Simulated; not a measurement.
## Electronic structure of CH₇ClSi₃ in real space

The calculation's input:

```
crystal:
  periodic: [false, false, false]
  atoms:
    - symbol: C
      position_ang: [2.079821, 1.932020, -0.408890]
    - symbol: Cl
      position_ang: [1.145505, -1.161605, -0.646250]
    - symbol: Si
      position_ang: [1.332153, 0.510370, 0.605020]
    - symbol: Si
      position_ang: [0.454585, 2.601756, -1.182663]
    - symbol: Si
      position_ang: [-0.749226, 1.623347, 0.614308]
    - symbol: H
      position_ang: [2.090570, 0.082760, 1.814917]
    - symbol: H
      position_ang: [2.888838, 1.661570, -1.104746]
    - symbol: H
      position_ang: [2.470528, 2.690875, 0.294146]
    - symbol: H
      position_ang: [0.421974, 4.083716, -1.356749]
    - symbol: H
      position_ang: [0.161740, 1.946162, -2.488585]
    - symbol: H
      position_ang: [-0.919191, 2.563729, 1.763830]
    - symbol: H
      position_ang: [-2.001987, 0.849092, 0.394251]
basis:
  gaussian:
    orbitals: def2-SVPD
hamiltonian:
  xc: {name: PBE0}
output:
  forces: true
  orbitals: {seedname: orbitals}
```

Launched as:

```sh
dft run input.yaml --threads 2 --pin off --max-ram 4350MiB --events-out events.jsonl --progress --plain --runs-dir runs
```

Geometry: B3LYP-D3(BJ)/def2-SVP.

These are results of isolated molecule in a Gaussian basis; Kohn-Sham density functional theory, functional PBE0, not measurements.

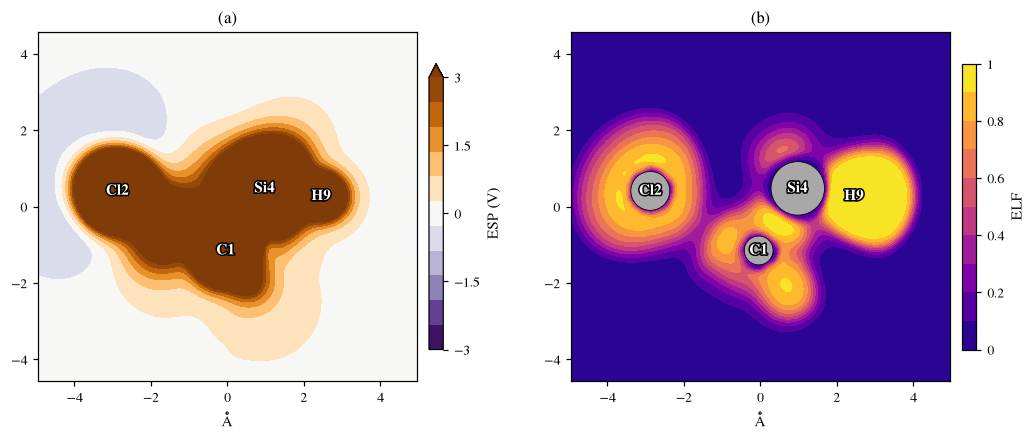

Figure 1. (a) electrostatic potential; (b) ELF on the plane of atoms C1, Si4 and H9. Grey discs cover the atomic cores in the ELF map.

Describe what can be read from this map.

The plane passes through C, Cl, Si and H nuclei.
C–Si (1.92 Å): the ELF peaks at about 0.95 between the atoms; localised, covalent bonding.
Si–H (1.49 Å): the ELF climbs to about 1 towards the hydrogen, as it does in any bond to H.
The ELF also peaks beside Cl2, away from the bonds: lone-pair regions.
In this plane, outside the dense part of the molecule, the potential is most negative (−0.6 V) near Cl2.

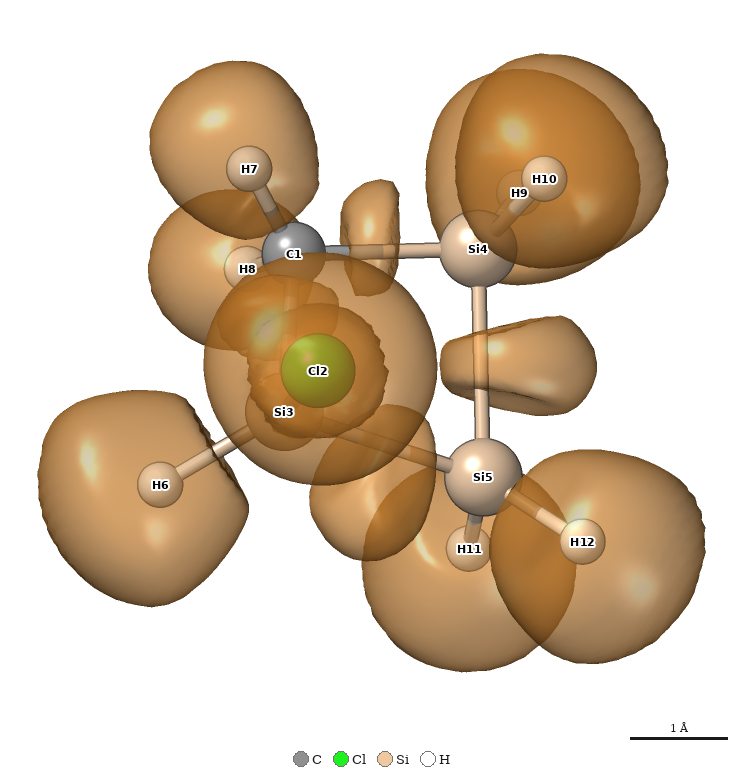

Figure 2. Isosurface of the ELF at 0.8 (orange), seen at a tilt. Core shells and regions of very low density are left out.

Identify the bonds, lone pairs and shells in this picture.

The surface consists of two regions between bonded C–Si atoms (shared pairs), two regions between bonded Si–Si atoms (shared pairs), seven regions around hydrogen nuclei and one region on Cl in which the atom's valence shell and bonds are merged. Profiles from the grid: C–Si (1.90 Å): the ELF peaks at about 0.95 between the atoms, as expected for localised, covalent bonding. Si–Cl (2.10 Å): the ELF peaks at about 0.90 between the atoms, as expected for a shared but strongly polarised pair.

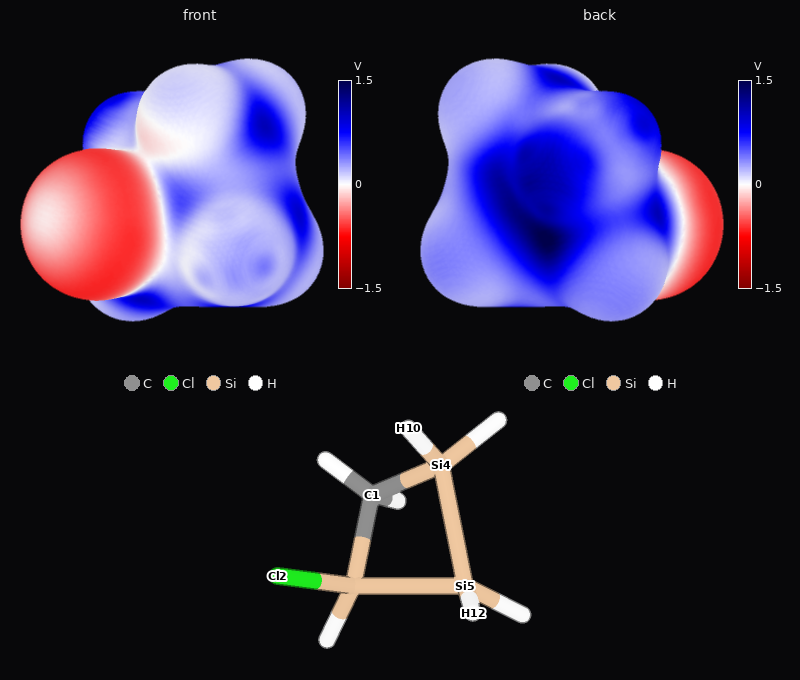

Figure 3. The electrostatic potential painted on the density surface at 0.002 e/bohr³, seen from the front and from behind; red is negative and blue positive. The bare structure is drawn below in the same view.

Describe the electrostatic potential map.

The most negative region (about −0.6 V) lies over Cl2, the most positive (about +1.4 V) over Si3.

What dipole moment does the calculation give?

Its dipole moment is 1.92 D.

Timing: the run behind this (12 atoms in its input) needed 15 s on 2 threads of Intel Xeon at 2.5 GHz (Skylake/Cascade Lake). The host was shared with other jobs. The program was a development build.
